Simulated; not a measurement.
A series of calculations on GeCl$_{2}$F$_{3}$

## 1. Relaxation

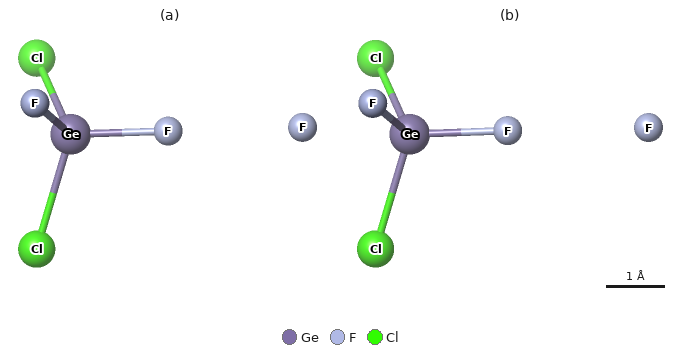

The structure of GeCl₂F₃ (multiplicity 2) before (left) and after (right) a relaxation, at one scale.

The picture is a ball-and-stick view, seen from a free direction.

The run was meant to prepare an end point of a later path (reaction) calculation, from a guessed geometry; whether the relaxed structure still is that end point isn't judged here.

Theory: UKS PBE0/def2-SVP.

The input:
```yaml
crystal:
  periodic: [false, false, false]
  atoms:
    - { symbol: Ge, position_ang: [-0.058938, 0.0, -0.108943] }
    - { symbol: F, position_ang: [-0.013924, 0.0, 1.589567] }
    - { symbol: F, position_ang: [1.573747, 0.0, -0.616349] }
    - { symbol: Cl, position_ang: [-1.00968, 1.761272, -0.767067] }
    - { symbol: Cl, position_ang: [-1.00968, -1.761272, -0.767067] }
    - { symbol: F, position_ang: [0.011475, 0.0, 3.931859] }
magnetization:
  spin_polarized: true
  initial_magnetization: 1
basis:
  gaussian: { orbitals: def2-SVP }
hamiltonian:
  xc: pbe0
relax:
  f_tol: 0.03
  max_steps: 50
output:
  orbitals: {}
```

Command:
```bash
dft run input.yaml --threads 4 --pin off --max-ram 5120MiB --backend cpu --events-out ev --progress --plain --runs-dir out
```

### What changed between the two?

The atom that moves furthest after the best rigid fit is F6 (0.10 Å). By element the largest moves are F 0.10 Å, Cl 0.02 Å, Ge 0.02 Å. Near-neighbour distances that change, for instance: Ge1–F2 1.699 → 1.713 Å. After 3 geometry steps the energy has fallen by 0.008 eV. Largest force component: 0.47 eV/Å at the start, 0.019 eV/Å at the end. The run took 50 s on 4 threads of Arm Neoverse V2 (shared host), peak memory 0.52 GiB.

Limits of the set-up: the start holds two separate molecules, 2.3 Å apart at their closest, whose relative position is a soft coordinate and is computed without a dispersion correction.

## 2. Relaxation

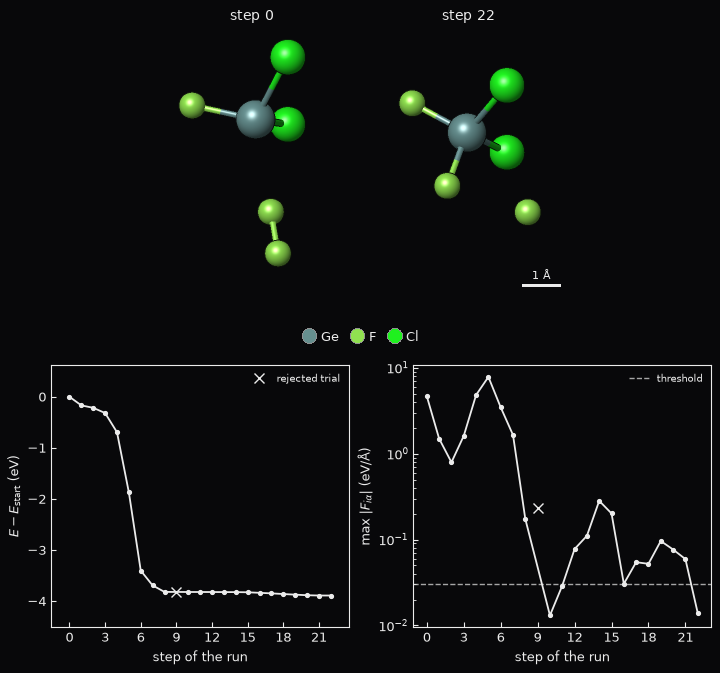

First and last geometry of a relaxation of GeCl2F3 (multiplicity 2), with the history of the run. The picture is a ball-and-stick view, seen from a free direction.

The run was meant to prepare an end point of a later path (reaction) calculation, from a guessed geometry; whether the relaxed structure still is that end point isn't judged here.

All numbers below come from UKS PBE0/def2-SVP. (collinear spin; force threshold 0.03 eV/Å; at most 50 steps)

Q: Read the history and describe the run.

A: It converged. The energy falls by 3.890 eV in 21 accepted moves (22 points after the start). The largest force component goes from 4.6 to 0.014 eV/Å. The line search rejected the trial step at point 9 of the run, counted from 0. The forces were under the threshold at step 10 (counted from 0), but the run went on from there. The largest move after the best rigid fit is that of an F atom, 1.56 Å. By element the largest moves are F 1.56 Å, Cl 0.87 Å, Ge 0.43 Å. Some distances before and after: F–Ge 2.883 → 1.722 Å, F–F 1.296 → 2.288 Å, Cl–Ge 2.158 → 2.105 Å, F–Ge 1.736 → 1.711 Å. New bonds form, among them: F–Ge (2.88 → 1.72 Å). Bonds break, among them: F–F (1.30 → 2.29 Å). Among the angles between lasting bonds that change: Cl–Ge–Cl 110.4° → 113.9°, F–Ge–Cl 106.7° → 108.9°. Cost: 2.6 min on 4 threads of Arm Neoverse V2, with other jobs on the host, peak memory 0.51 GiB.

```csv
step,"E − E(0), eV","largest force component, eV/Å",note
0,0.0000,4.6445,
1,-0.1681,1.4925,
2,-0.2158,0.7927,
3,-0.3177,1.6122,
4,-0.6932,4.8135,
5,-1.8710,7.8151,
6,-3.4021,3.4579,
7,-3.6915,1.6477,
8,-3.8190,0.1728,
9,-3.8182,0.2305,rejected
10,-3.8205,0.0131,
11,-3.8208,0.0291,
12,-3.8214,0.0776,
13,-3.8222,0.1106,
14,-3.8230,0.2822,
15,-3.8261,0.2015,
16,-3.8366,0.0306,
17,-3.8475,0.0545,
18,-3.8602,0.0522,
19,-3.8728,0.0962,
20,-3.8839,0.0766,
21,-3.8895,0.0593,
22,-3.8898,0.0140,
```

Limits of the set-up: the start holds two separate molecules, 2.9 Å apart at their closest, whose relative position is a soft coordinate and is computed without a dispersion correction.

## 3. Path

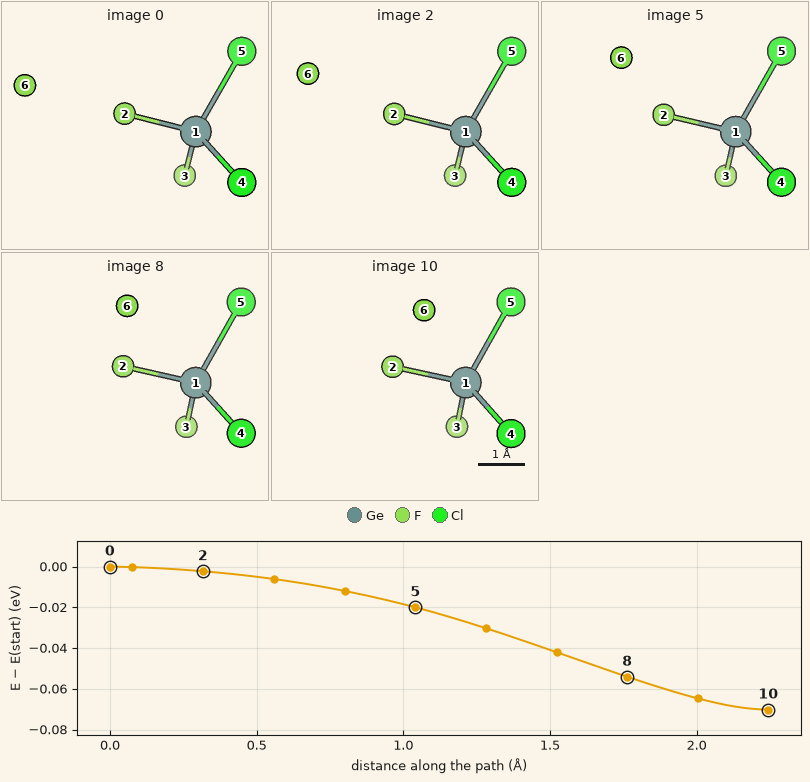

A search for the minimum-energy path of GeCl2F3 (multiplicity 2), made up at the start of GeCl$_{2}$F$_{2}$ and F by the nudged elastic band. Images are numbered from 0 (start) to 10 (end). A ball-and-stick model, seen at a tilt.

The calculation used UKS PBE0/def2-SVP. Run with 9 movable images; climbing image; force threshold 0.05 eV/Å; iteration limit 28; starting path through a guess of the saddle point.

What happens along the path, and what is the barrier?

Answer. No bond forms or breaks between the ends. No barrier shows: the energy is highest at the start, and the end lies 0.070 eV below the start. The band converged in 12 iterations. The largest component of the band force went from 11 to 0.03 eV/Å.

Limits of the set-up: the start holds two separate molecules, 2.5 Å apart at their closest, whose relative position is a soft coordinate and is computed without a dispersion correction.

The run took 13 min on 4 threads of Arm Neoverse V2 (shared host), peak memory 0.54 GiB.
